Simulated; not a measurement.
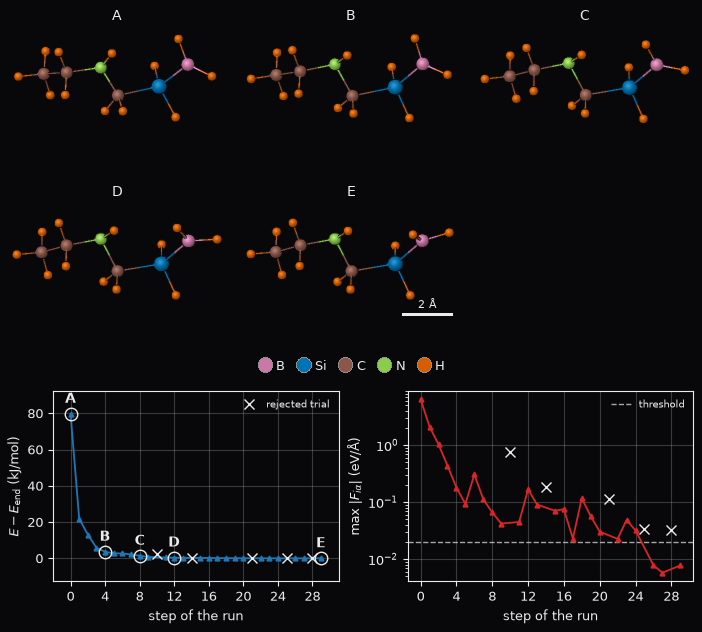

Frames of a relaxation of C$_{3}$H$_{12}$BNSi, marked on the history of the run. A ball-and-stick model, seen from a free direction.

The run prepares the start of a later molecular dynamics calculation, from a guessed geometry.

Method: RKS B3LYP/STO-3G. (no spin polarisation; force threshold 0.02 eV/Å; at most 40 steps)

Describe the path.

Answer. The atom that moves furthest after the best rigid fit is an H atom (1.08 Å). Largest moves by element: H 1.08 Å, N 0.22 Å, C 0.19 Å, Si 0.11 Å, B 0.06 Å. Among the contacts that change: C–N 1.368 → 1.525 Å, C–N 1.476 → 1.525 Å, H–Si 1.495 → 1.448 Å, B–H 1.127 → 1.174 Å. Among the angles between lasting bonds that change: C–N–H 113.3° → 104.4°, H–B–H 124.3° → 116.5°, Si–B–H 115.9° → 122.9°. Among other motions, groups turn about B–Si by about 65°. Over 24 accepted moves (29 points after the start) the energy falls by 79.7 kJ/mol. The largest force component goes from 6.4 to 0.0078 eV/Å. The line search rejected the trial steps at points 10, 14, 21, 25, 28 of the run, counted from 0. The forces were under the threshold at step 26 (counted from 0), but the run went on from there. From step 0 to 4: an H atom moves most (0.23 Å), energy −76.1 kJ/mol. From step 4 to 8: an H atom moves most (0.44 Å), energy −2.24 kJ/mol. From step 8 to 12: an H atom moves most (0.39 Å), energy −0.98 kJ/mol. From step 12 to 29: H atoms move most (0.31 Å), energy −0.40 kJ/mol.

```tsv
step	E − E(0), kJ/mol	largest force component, eV/Å	note
0	0.00	6.3819	
1	-57.92	2.1129	
2	-66.59	1.0326	
3	-73.86	0.4390	
4	-76.10	0.1807	
5	-76.92	0.0936	
6	-77.02	0.3089	
7	-77.55	0.1123	
8	-78.34	0.0665	
9	-78.97	0.0422	
10	-77.41	0.7664	rejected
11	-79.25	0.0451	
12	-79.32	0.1683	
13	-79.40	0.0914	
14	-79.36	0.1873	rejected
15	-79.47	0.0708	
16	-79.48	0.0758	
17	-79.59	0.0230	
18	-79.59	0.1171	
19	-79.65	0.0568	
20	-79.66	0.0305	
21	-79.63	0.1144	rejected
22	-79.69	0.0228	
23	-79.70	0.0488	
24	-79.71	0.0321	
25	-79.70	0.0346	rejected
26	-79.71	0.0079	
27	-79.72	0.0058	
28	-79.71	0.0329	rejected
29	-79.72	0.0078
```

Limits of the set-up: STO-3G is a minimal basis, so the numbers are rough.

Run time: the B3LYP/STO-3G relaxation behind this (18 atoms in its input) took 1.8 min of wall time on one thread of Arm Neoverse V1, with a peak memory of 0.14 GiB. Launch command: `dft run input.yaml --threads 1 --pin off --max-ram 2048MiB --backend cpu --events-out ev --progress --plain --runs-dir out`. The host was shared, and the program was a development build.
